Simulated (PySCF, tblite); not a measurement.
# C₃H₉BN₂S: geometry, infrared bands and NMR shifts

Wanted: the infrared bands and NMR shifts of C₃H₉BN₂S (`NB1NCCCS1`), by calculation.

Programs: tblite 0.8.0 and PySCF 2.14.0, with density-fitted response routines of our own. Each step states its level of theory. These are calculated values for one molecule in the gas phase, unless marked as measured. Atoms are numbered from 0 throughout.

### Step 1. The molecule as given

16 atoms, charge 0, multiplicity 1; geometry from: force field or distance geometry start.

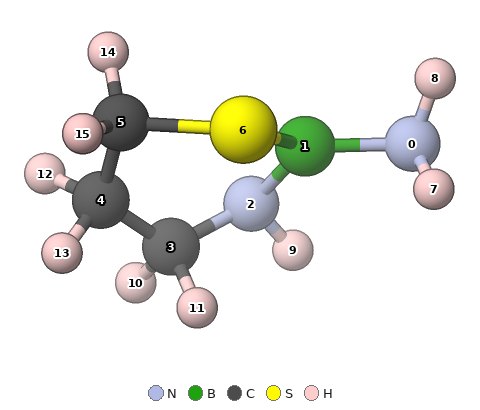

The starting geometry (nitrogen light blue, boron green, carbon dark grey, sulfur yellow, hydrogen pink), atoms numbered; sticks join atoms by distance.

### Step 2. Optimising the geometry with GFN2-xTB

Job settings and geometry (Å):

```
{"job": {"kind": "relax", "xc": "GFN2-xTB", "basis": "xTB"}, "charge": 0, "multiplicity": 1}
N      2.904700    -0.490200     0.161700
B      1.414900    -0.145100    -0.071000
N      0.381900    -1.263800    -0.238500
C     -0.869200    -0.952300     0.362700
C     -1.609100     0.254400     0.148200
C     -0.969100     1.580000    -0.048600
S      0.719300     1.472400     0.630200
H      3.058400    -0.350300     1.197500
H      3.497700     0.238600    -0.290200
H      0.740900    -2.193800     0.049400
H     -1.549700    -1.829300     0.108000
H     -0.721100    -1.082300     1.484100
H     -2.313400     0.116200    -0.726800
H     -2.326100     0.383900     1.000000
H     -0.883100     1.904400    -1.103700
H     -1.484800     2.366000     0.593000
```

The run is started by

```sh
> OMP_NUM_THREADS=1 python probes_run.py task.json out
```

This one command runs all jobs of the session in turn.

The log of the run:

```text
step      E/eV     max force
  0    -580.49318    5.007
  1    -581.21622    1.541
  2    -581.37193    1.003
  3    -581.48989    1.010
  4    -581.55570    0.892
  5    -581.63562    0.785
  6    -581.68436    0.786
  7    -581.74267    0.559
  8    -581.78045    0.477
  9    -581.81073    0.391
 10    -581.83125    0.427
 11    -581.84432    0.283
 12    -581.85627    0.244
 13    -581.86606    0.294
 14    -581.87591    0.416
 15    -581.88709    0.352
 16    -581.89891    0.281
 17    -581.91029    0.311
 18    -581.92432    0.288
 19    -581.93820    0.341
 20    -581.95810    0.445
 21    -581.97880    0.863
 22    -582.01497    0.633
 23    -582.05110    0.772
 24    -582.11385    0.688
 25    -582.14538    1.062
 26    -582.16081    0.506
 27    -582.20452    0.873
 28    -582.23203    1.378
 29    -582.27412    0.875
 30    -582.30719    0.570
 31    -582.32542    0.280
 32    -582.33186    0.906
 33    -582.35449    0.246
 34    -582.36537    0.209
 35    -582.37890    0.276
 36    -582.38258    0.236
 37    -582.39027    0.220
 38    -582.39483    0.163
 39    -582.39793    0.120
 40    -582.39972    0.112
 41    -582.40140    0.094
 42    -582.40328    0.138
 43    -582.40511    0.130
 44    -582.40677    0.093
 45    -582.40810    0.093
 46    -582.40976    0.087
 47    -582.41155    0.110
 48    -582.41398    0.125
 49    -582.41683    0.135
 50    -582.41952    0.095
 51    -582.42156    0.103
 52    -582.42297    0.102
 53    -582.42383    0.082
 54    -582.42453    0.127
 55    -582.42525    0.085
 56    -582.42601    0.095
 57    -582.42660    0.079
 58    -582.42696    0.073
 59    -582.42747    0.061
 60    -582.42793    0.057
 61    -582.42836    0.042
 62    -582.42864    0.041
 63    -582.42883    0.040
 64    -582.42900    0.041
 65    -582.42915    0.039
 66    -582.42926    0.024
 67    -582.42933    0.021
 68    -582.42938    0.020
 69    -582.42942    0.021
 70    -582.42946    0.016
 71    -582.42949    0.015
 72    -582.42952    0.013
 73    -582.42955    0.017
 74    -582.42960    0.018
 75    -582.42964    0.016
 76    -582.42967    0.011
 77    -582.42969    0.011
 78    -582.42972    0.012
 79    -582.42976    0.014
 80    -582.42980    0.017
 81    -582.42983    0.017
 82    -582.42985    0.014
 83    -582.42988    0.016
 84    -582.42991    0.018
 85    -582.42996    0.018
 86    -582.42999    0.012
 87    -582.43001    0.012
 88    -582.43003    0.013
 89    -582.43006    0.013
 90    -582.43008    0.013
 91    -582.43010    0.011
 92    -582.43012    0.011
 93    -582.43014    0.010
 94    -582.43017    0.018
 95    -582.43021    0.021
 96    -582.43026    0.018
 97    -582.43030    0.018
 98    -582.43034    0.015
 99    -582.43038    0.013
100    -582.43042    0.014
101    -582.43045    0.012
102    -582.43047    0.013
103    -582.43050    0.011
104    -582.43053    0.012
105    -582.43055    0.015
106    -582.43058    0.015
107    -582.43064    0.024
108    -582.43078    0.035
109    -582.43108    0.056
110    -582.43151    0.098
111    -582.43218    0.081
112    -582.43329    0.151
113    -582.43461    0.172
114    -582.43554    0.332
115    -582.43830    0.140
116    -582.44250    0.099
117    -582.44134    0.612
118    -582.45138    0.167
119    -582.45734    0.192
120    -582.45410    0.667
121    -582.46607    0.195
122    -582.47103    0.193
123    -582.47225    0.733
124    -582.48688    0.237
125    -582.49512    0.224
126    -582.50890    0.724
127    -582.52481    0.186
128    -582.53629    0.198
129    -582.52974    0.634
130    -582.55248    0.352
131    -582.55648    0.357
132    -582.56651    0.315
133    -582.56890    0.687
134    -582.57582    0.228
135    -582.57900    0.367
136    -582.57851    0.384
137    -582.58512    0.189
138    -582.58656    0.263
139    -582.58980    0.226
140    -582.59426    0.166
141    -582.59887    0.178
142    -582.60238    0.220
143    -582.60671    0.183
144    -582.61155    0.145
145    -582.61879    0.225
146    -582.62330    0.308
147    -582.62943    0.201
148    -582.63279    0.200
149    -582.63517    0.124
150    -582.63706    0.154
151    -582.63856    0.098
152    -582.63941    0.082
153    -582.63975    0.046
154    -582.63994    0.031
155    -582.64007    0.029
156    -582.64019    0.029
157    -582.64026    0.024
158    -582.64032    0.019
159    -582.64035    0.013
160    -582.64037    0.010
161    -582.64038    0.008
```

Relaxation path: (not every step is listed)

| step | energy from step 0 (eV) | largest force (eV/Å) |
| --- | --- | --- |
| 0 | 0.0000 | 5.0067 |
| 1 | -0.7230 | 1.5412 |
| 2 | -0.8787 | 1.0032 |
| 3 | -0.9967 | 1.0099 |
| 4 | -1.0625 | 0.8924 |
| 5 | -1.1424 | 0.7855 |
| 6 | -1.1912 | 0.7859 |
| 7 | -1.2495 | 0.5592 |
| 8 | -1.2873 | 0.4770 |
| 22 | -1.5218 | 0.6334 |
| 36 | -1.8894 | 0.2355 |
| 50 | -1.9263 | 0.0955 |
| 64 | -1.9358 | 0.0415 |
| 78 | -1.9365 | 0.0122 |
| 92 | -1.9369 | 0.0112 |
| 106 | -1.9374 | 0.0151 |
| 120 | -1.9609 | 0.6666 |
| 134 | -2.0826 | 0.2276 |
| 148 | -2.1396 | 0.2000 |
| 156 | -2.1470 | 0.0291 |
| 157 | -2.1471 | 0.0239 |
| 158 | -2.1471 | 0.0194 |
| 159 | -2.1472 | 0.0132 |
| 160 | -2.1472 | 0.0101 |
| 161 | -2.1472 | 0.0078 |

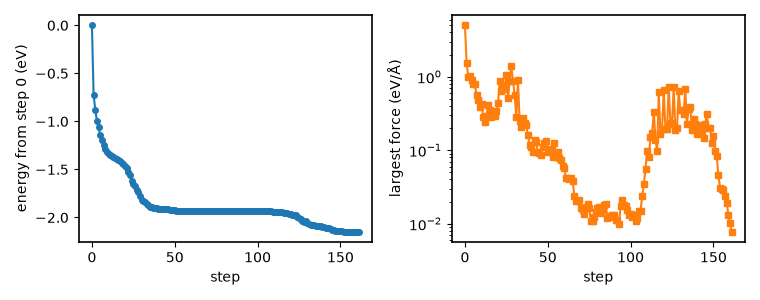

Energy and force, step by step.

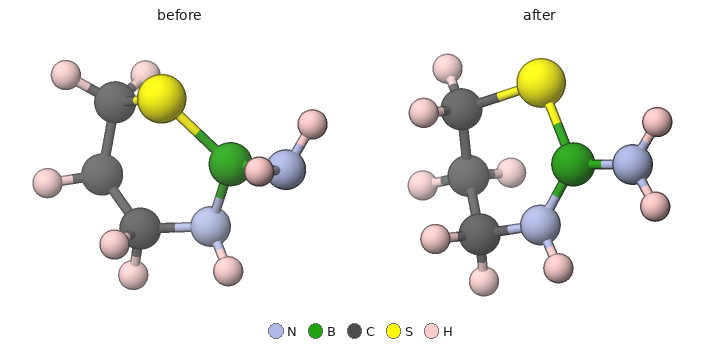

Before and after, at one scale.

Close pairs (by a distance rule), those that changed most:

| bond | before (Å) | after (Å) | change (Å) |
| --- | --- | --- | --- |
| N0–B1 | 1.547 | 1.404 | -0.143 |
| B1–N2 | 1.532 | 1.405 | -0.127 |
| C3–C4 | 1.432 | 1.526 | +0.095 |
| B1–S6 | 1.895 | 1.827 | -0.069 |
| N0–H7 | 1.056 | 1.004 | -0.053 |
| C5–H15 | 1.138 | 1.091 | -0.047 |
| C3–H10 | 1.139 | 1.096 | -0.043 |
| C4–H12 | 1.132 | 1.092 | -0.039 |

The next job starts from the end point, and lists it.

### Step 3. Infrared spectrum with GFN2-xTB

Job settings and geometry (Å):

```
{"job": {"kind": "ir", "xc": "GFN2-xTB", "basis": "xTB"}, "charge": 0, "multiplicity": 1}
N      2.733969    -0.312591     0.047708
B      1.360657    -0.033359     0.135384
N      0.443628    -1.034312     0.496237
C     -0.994493    -0.930547     0.625850
C     -1.551682     0.205452    -0.227586
C     -0.962852     1.543953     0.178753
S      0.812760     1.665718    -0.251109
H      3.131970    -1.220262     0.207201
H      3.408642     0.381293    -0.216699
H      0.801398    -1.938828     0.758683
H     -1.451520    -1.874890     0.307764
H     -1.274248    -0.762019     1.678525
H     -1.320912     0.015156    -1.278083
H     -2.637798     0.235588    -0.111303
H     -1.448259     2.363890    -0.348827
H     -1.058856     1.704703     1.253574
```

The log of the run:

```text
mode    cm-1     km/mol
  1      81.2      4.87
  2     135.0      0.16
  3     273.0      1.23
  4     294.8      0.60
  5     328.8      0.96
  6     378.0    122.87
  7     394.0      1.79
  8     413.7     21.59
  9     450.1     22.01
 10     507.1    168.24
 11     566.1      5.71
 12     572.5      5.49
 13     692.9      1.36
 14     808.8      4.27
 15     859.9      1.62
 16     915.3      7.92
 17     927.4      5.81
 18    1029.6     13.45
 19    1055.8     49.02
 20    1123.8     84.20
 21    1149.2      7.82
 22    1169.5      4.99
 23    1230.1     89.92
 24    1240.8     27.47
 25    1261.7      7.32
 26    1284.5     15.73
 27    1337.1     27.54
 28    1345.0     98.47
 29    1451.4     71.19
 30    1456.2    133.19
 31    1470.3     32.02
 32    1497.8      9.22
 33    1530.4    192.31
 34    2838.5     70.45
 35    2919.8     67.15
 36    2963.9     32.63
 37    2967.1     35.93
 38    2985.4     39.15
 39    3001.7     17.88
 40    3460.5      6.76
 41    3518.5      2.73
 42    3563.7      8.23
```

Hardware: 1 thread of Arm Neoverse N1, shared host.

Which atoms move in the most intense modes:

| cm⁻¹ | km/mol | atoms |
| --- | --- | --- |
| 378 | 122.9 | H7 71 %, H8 15 %, N0 11 % |
| 507 | 168.2 | H9 67 %, N2 15 %, B1 12 % |
| 1124 | 84.2 | B1 19 %, C4 14 %, H13 13 %, C3 12 % |
| 1230 | 89.9 | B1 29 %, N2 14 %, C3 13 %, N0 12 % |
| 1345 | 98.5 | H11 19 %, H12 19 %, C3 18 %, C4 13 % |
| 1451 | 71.2 | H15 30 %, H14 29 % |
| 1456 | 133.2 | B1 15 %, N2 14 %, H12 12 %, H13 12 % |
| 1530 | 192.3 | H8 38 %, H7 38 %, N0 16 % |

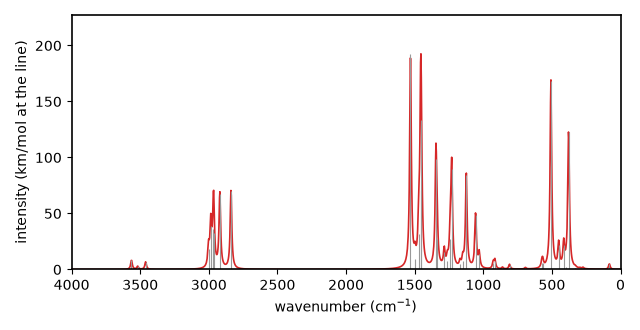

The infrared spectrum from these modes, unscaled. Lines are broadened to a width of 14 cm⁻¹ (Lorentzian).

### Step 4. Shielding tensors: PBE0/pcSseg-1

Settings changed since step 3:

```diff
@@ -1,2 +1,2 @@
-{"job": {"kind": "ir", "xc": "GFN2-xTB", "basis": "xTB"}, "charge": 0, "multiplicity": 1}
+{"job": {"kind": "nmr", "xc": "PBE0", "basis": "pcSseg-1"}, "charge": 0, "multiplicity": 1}
 N      2.733969    -0.312591     0.047708
```

With the program's defaults for keys left out, this is: GIAO PBE0/pcSseg-1 NMR shielding, non-relativistic, gas phase.

The log of the run:

```text
coarse grid: 13672 points
cycle   1  E = -651.8119323514  dE =  9.286e-01  |g| = 4.885e-01  |ddm| = 3.542e+00
cycle   2  E = -651.8002047364  dE =  1.173e-02  |g| = 5.670e-01  |ddm| = 8.834e-01
cycle   3  E = -651.8699089636  dE = -6.970e-02  |g| = 5.589e-02  |ddm| = 4.676e-01
cycle   4  E = -651.8706072335  dE = -6.983e-04  |g| = 2.342e-02  |ddm| = 8.845e-02
cycle   5  E = -651.8707349303  dE = -1.277e-04  |g| = 4.638e-03  |ddm| = 2.889e-02
cycle   6  E = -651.8707387153  dE = -3.785e-06  |g| = 1.901e-03  |ddm| = 4.776e-03
final grid: 126912 points
cycle   7  E = -651.9088779334  dE = -3.370e-05  |g| = 1.101e-02  |ddm| = 2.985e-02
cycle   8  E = -651.9088579867  dE =  1.995e-05  |g| = 1.439e-02  |ddm| = 2.010e-02
cycle   9  E = -651.9089061499  dE = -4.816e-05  |g| = 5.529e-04  |ddm| = 1.177e-02
cycle  10  E = -651.9089062166  dE = -6.660e-08  |g| = 2.197e-04  |ddm| = 7.202e-04
cycle  11  E = -651.9089062272  dE = -1.066e-08  |g| = 5.505e-05  |ddm| = 1.994e-04
cycle  12  E = -651.9089062279  dE = -6.539e-10  |g| = 1.648e-05  |ddm| = 5.307e-05
converged SCF energy = -651.9089062279

GIAO shielding tensors (ppm)
atom      isotropic    diamagn.    paramagn.     s11        s22        s33       span
  0 N      209.127     315.405    -106.278    167.731    202.545    257.105     89.373
  1 B       75.397     193.881    -118.484     55.351     59.468    111.371     56.021
  2 N      190.880     320.764    -129.884    150.716    201.422    220.502     69.787
  3 C      140.507     242.961    -102.454    129.439    138.399    153.683     24.244
  4 C      154.611     247.711     -93.100    144.217    155.607    164.008     19.791
  5 C      156.999     249.887     -92.888    146.174    159.335    165.490     19.317
  6 S      606.030    1058.253    -452.223    506.494    584.521    727.074    220.580
  7 H       29.799      30.361      -0.562     23.449     26.563     39.386     15.937
  8 H       29.756      29.982      -0.226     22.772     27.861     38.635     15.863
  9 H       29.364      32.672      -3.308     21.218     29.115     37.758     16.541
 10 H       28.477      29.156      -0.679     23.247     27.431     34.752     11.505
 11 H       28.371      29.325      -0.954     23.593     26.678     34.841     11.248
 12 H       29.934      30.682      -0.747     26.564     27.947     35.292      8.728
 13 H       29.797      29.417       0.379     24.846     27.574     36.971     12.126
 14 H       29.127      30.111      -0.984     23.222     27.418     36.741     13.518
 15 H       28.985      30.624      -1.639     23.735     27.360     35.861     12.126
```

It took 42 s on 1 thread of Arm Neoverse N1, shared host; peak memory 0.77 GiB.

The references, computed at this level on geometries of the same kind, shield at (ppm): 1H TMS 31.72, 13C TMS 186.9, 15N NH3 267.7, 11B BF3·OEt2 100.1, 33S CS2 504. Their shielding less the atom's gives the shift. The references are single molecules in the gas phase, so shifts against H2O, NH3, PH3, H3PO4 or CFCl3 are not on the usual liquid scales and can be off by tens of ppm. Atoms listed in one row are averaged.

| atoms | environment | σ (ppm) | δ (ppm) | δ scaled to CDCl3 |
| --- | --- | --- | --- | --- |
| C3 | sp3 CH2 bonded to N | 140.5 | 46.4 | 43.4 |
| C4 | sp3 CH2 in a ring | 154.6 | 32.3 | 29.6 |
| C5 | sp3 CH2 bonded to S | 157.0 | 29.9 | 22.9 |
| H10, H11 | hydrogen on an sp3 CH2 bonded to N | 28.42 | 3.29 | 3.21 |
| H14, H15 | hydrogen on an sp3 CH2 bonded to S | 29.06 | 2.66 | 2.61 |
| H9 | hydrogen on a nitrogen bonded to C, B, in a 6-membered ring | 29.36 | 2.35 | – |
| H7, H8 | hydrogen on a nitrogen bonded to B | 29.78 | 1.94 | – |
| H12, H13 | hydrogen on an sp3 CH2 in a ring | 29.87 | 1.85 | 1.85 |
| N2 | nitrogen bonded to C, B, H, in a 6-membered ring | 190.9 | 76.8 | – |
| N0 | nitrogen bonded to B, 2 H | 209.1 | 58.6 | – |
| B1 | boron bonded to 2 N, S, in a 6-membered ring | 75.4 | 24.7 | – |
| S6 | sulfur bonded to C, B, in a 6-membered ring | 606 | -102 | – |

The scaled column applies a straight-line fit of computed shieldings to shifts measured in CDCl3, with any fitted terms for Cl, Br or S neighbours (root-mean-square error 0.16 ppm for H, 1.9 ppm for C).

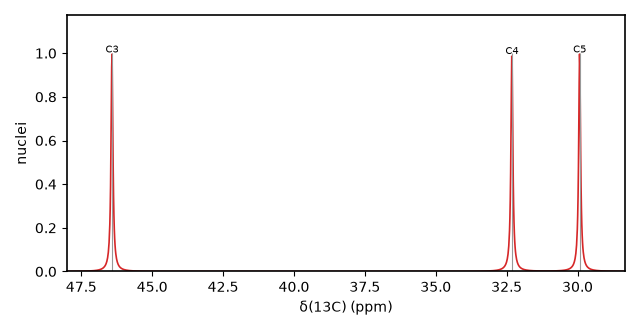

13C lines at the computed shifts, without couplings. Lines are broadened to a width of 0.08 ppm (Lorentzian).

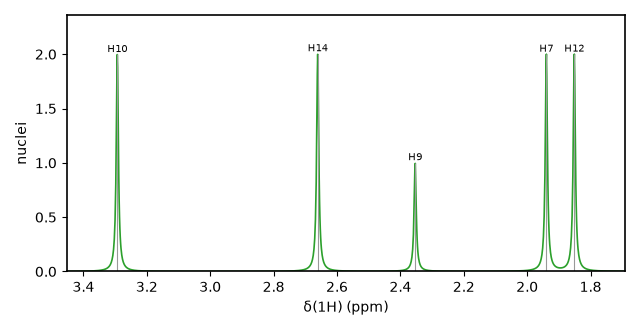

1H lines at the computed shifts, without couplings. Lines are broadened to a width of 0.01 ppm (Lorentzian).

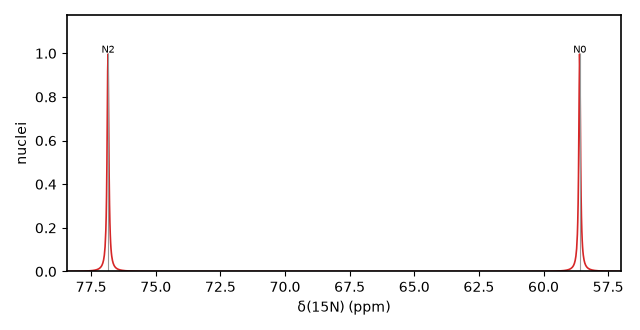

15N lines at the computed shifts, without couplings. Lines are broadened to a width of 0.08 ppm (Lorentzian).

The run also stored atomic charges by several schemes (e):

| atoms | Mulliken | IAO | Hirshfeld | ESP fit |
| --- | --- | --- | --- | --- |
| N0 | -0.48 | -0.60 | -0.27 | -1.17 |
| B1 | 0.50 | 0.15 | 0.13 | 0.61 |
| N2 | -0.55 | -0.44 | -0.20 | -0.55 |
| C3 | 0.01 | -0.14 | -0.02 | 0.04 |
| C4 | -0.26 | -0.26 | -0.07 | -0.12 |
| C5 | -0.31 | -0.33 | -0.07 | -0.14 |
| S6 | -0.25 | -0.02 | -0.09 | -0.36 |

Mulliken charges:

N0 -0.48; B1 0.50; N2 -0.55; C3 0.01; C4 -0.26; C5 -0.31; S6 -0.25; H7 0.18; H8 0.19; H9 0.18; H10 0.11; H11 0.11; H12 0.13; H13 0.12; H14 0.16; H15 0.15

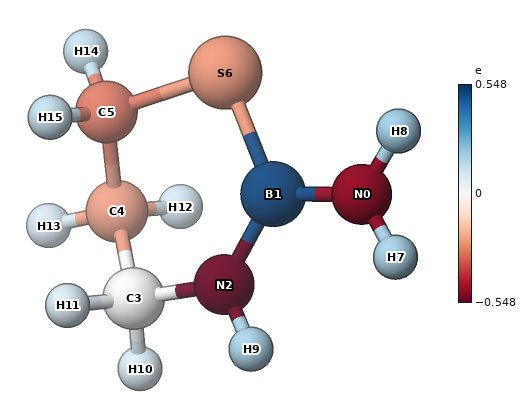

Mulliken charges, as colours on the atoms.

Mayer bond orders: N0–B1 1.23, B1–N2 1.17, N2–C3 0.96, C3–C4 1.05, C4–C5 1.02, C5–S6 1.00, S6–B1 0.98.

Ring of atoms B1, N2, C3, C4, C5, S6: NICS(0) -3.3, NICS(1) -1.9, NICS(1)zz 2.9 ppm (means of both faces).

### Step 5. Outcome

| quantity | value |
| --- | --- |
| strongest single infrared mode (GFN2-xTB) | 1530 cm⁻¹, 192 km/mol |
| zero-point energy (GFN2-xTB) | 82.1 kcal/mol |
| 13C shifts against TMS (PBE0/pcSseg-1) | 46.4, 32.3, 29.9 ppm |
| 1H shifts against TMS (PBE0/pcSseg-1, means over atoms taken as alike) | 3.29, 2.66, 2.35, 1.94, 1.85 ppm |
| 15N shifts against NH3 (PBE0/pcSseg-1) | 76.8, 58.6 ppm |
| 11B shifts against BF3·OEt2 (PBE0/pcSseg-1) | 24.7 ppm |
| 33S shifts against CS2 (PBE0/pcSseg-1) | -102 ppm |

In words: The optimisation took 161 steps and gained 2.147 eV; among the close pairs (by a distance rule), N0–B1 changed most, from 1.547 to 1.404 Å. No mode is imaginary among the 42: a minimum at this level. The strongest single mode, at 1530 cm⁻¹, moves mainly H8 and H7. GFN2-xTB is a fitted tight-binding method: band positions and strengths are rough. Its intensities can rank the bands wrongly. At PBE0/pcSseg-1: The largest span, 221 ppm, is at S6, where the paramagnetic term is -452 ppm.
